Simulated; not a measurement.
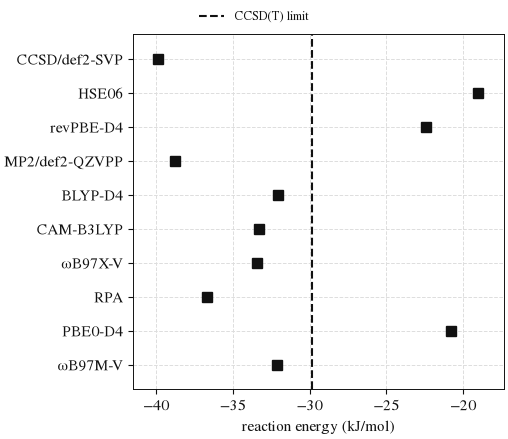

Electronic reaction energy of BGeH₄Cl ([BH2][GeH2][Cl]) + CH₄O (CO) → CH₅ClGeO (C[O][GeH2][Cl]) + BH₃ (B) (SMILES in brackets) at several levels (functionals in def2-TZVPP unless a basis is named), isolated molecules at PBE0-D4 triple-zeta geometries, minima by their frequencies, no zero-point or thermal terms. The line is frozen-core CCSD(T) at the basis limit (MP2 extrapolated from triple and quadruple zeta, plus CCSD(T) less MP2 in a smaller set). RPA holds a correlation term that converges slowly with the basis, so part of the distance to the limit is basis error. No dispersion term is added to HSE06 and CAM-B3LYP. The distance of CCSD/def2-SVP and MP2/def2-QZVPP to the limit includes basis error. The limit lies 4.5 kJ/mol from CCSD(T)/def2-TZVPP, so the line itself is uncertain by a part of that.

> What do zero-point energy and temperature add?

Zero-point change −7.9 kJ/mol; at 298.15 K and 1 bar the CCSD(T) limit plus thermal terms gives an enthalpy of reaction of −36.3 and a free energy of −32.2 kJ/mol (harmonic PBE0-D4 modes, ideal gas).

> Give the values.

```
         level  kJ/mol  less CCSD(T) limit
 CCSD/def2-SVP   −39.8               −10.0
         HSE06   −19.0                10.8
     revPBE-D4   −22.4                 7.5
MP2/def2-QZVPP   −38.8                −8.9
       BLYP-D4   −32.0                −2.2
     CAM-B3LYP   −33.3                −3.5
       ωB97X-V   −33.5                −3.6
           RPA   −36.7                −6.8
       PBE0-D4   −20.8                 9.1
       ωB97M-V   −32.1                −2.3
 CCSD(T) limit   −29.8                 0.0
```

Note: no scalar relativity up to krypton; outer-core shells are correlated without core-valence functions, which makes the correlated values less sure; one conformer of each flexible molecule.
